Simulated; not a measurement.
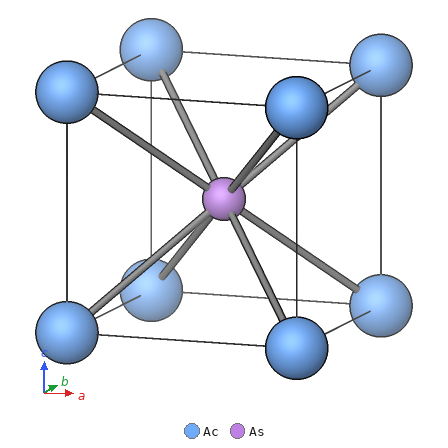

System: a slab cut from AcAs (slab content Ac₄As₄), space group Pm-3m (No. 221) (cell built by us, not taken from a database). The picture shows the bulk cell.

The given structure:
```yaml
crystal:
  lattice:
    - [3.87323, 0.00000, 0.00000]
    - [0.00000, 3.87323, 0.00000]
    - [0.00000, 0.00000, 3.87323]
  atoms:
    - { symbol: Ac, position: [0.00000, 0.00000, 0.00000] }
    - { symbol: As, position: [0.50000, 0.50000, 0.50000] }
```

Input of one of the runs behind the figure:
```
crystal:
  lattice:
    - [3.8732302449, 0.0, 0.0]
    - [0.0, 5.4775747425, 0.0]
    - [0.0, 0.0, 23.2163621138]
  atoms:
    - { symbol: Ac, position: [0.0, 0.5, 0.3230480281] }
    - { symbol: As, position: [0.5, 0.0, 0.3230480281] }
    - { symbol: Ac, position: [0.0, 0.0, 0.4410160094] }
    - { symbol: As, position: [0.5, 0.5, 0.4410160094] }
    - { symbol: Ac, position: [0.0, 0.5, 0.5589839906] }
    - { symbol: As, position: [0.5, 0.0, 0.5589839906] }
    - { symbol: Ac, position: [0.0, 0.0, 0.6769519719] }
    - { symbol: As, position: [0.5, 0.5, 0.6769519719] }
basis:
  ecutwfc: 600
  ecutrho_ratio: 5
kpoints:
  mp_grid: { grid: [9, 7, 1] }
hamiltonian:
  xc: pbe
scf:
  occupations: { method: gaussian, width: 0.1 }
output:
  forces: true
  eigenvalues: true
  write_density: true
  write_potential: true
  elf: true
  volumetric_format: npy
relax:
  adjacent_minimum: "off"
  f_tol: 0.02
  max_steps: 60
efield:
  axis: 3
  dipole_correction: true
  ramp_width: 0.04
```

Command:
```bash
dft run input.yaml --threads 2 --pin off --max-ram 5632MiB --backend cpu --events-out ev --progress --plain --runs-dir out
```

How it was computed, with an electronic-structure code: spacing and rumpling of the atomic planes of a slab cut from the relaxed bulk cell along the Miller plane (conventional indices), bottom to top, after all atoms relax, plane waves with PAW datasets, Γ-centred k mesh. Level: PBE, no spin polarisation.

space group in which the indices count 221; Miller index h 1; Miller index k 1; Miller index l 0; top plane AcAs; bottom plane AcAs; planes 4; surface cell (1, 1); slab thickness as cut 8.22 Å; vacuum 15 Å; surface area 21.22 Å²; surface a 3.873 Å; surface b 5.478 Å; surface angle 90 °; slab atoms 8; wave cutoff 600 eV; k mesh 9×7×1; occupations Gaussian; smearing width 0.1 eV; boundary dipole corrected.

What does the calculation give for the spacing change of each pair of planes? The cases: 1–2; 2–3; 3–4.

1–2 gives −0.030 Å, 3–4 −0.030 Å and 2–3 0.038 Å.

```tsv
pair of planes	spacing change (Å)	spacing to next (Å)
1–2	-0.030	2.709
2–3	0.038	2.776
3–4	-0.030	2.709
```

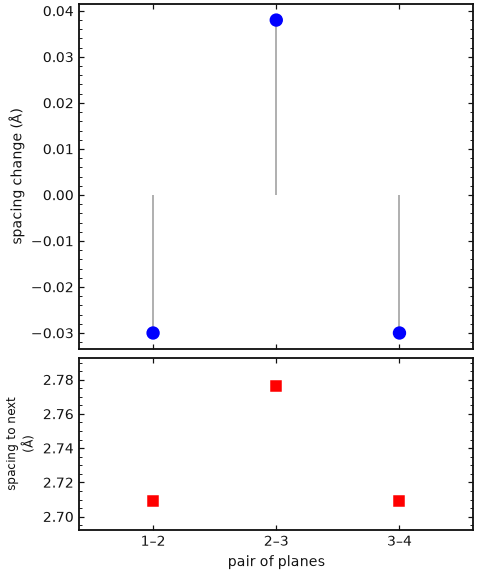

Note: f shell without a Hubbard U; k mesh lowers the symmetry in the bulk run; no spin-orbit coupling, which matters for these elements; xc potential rough in thin density.

Wall times: PBE single point (3 runs, 2 to 8 atoms), 4.2 to 75 s each; PBE relaxation (8 atoms), 5.4 min. They ran on 2 threads of Intel Xeon 6975P-C (Granite Rapids). This isn't a like-for-like benchmark. The hosts were shared, and the program was a development build.
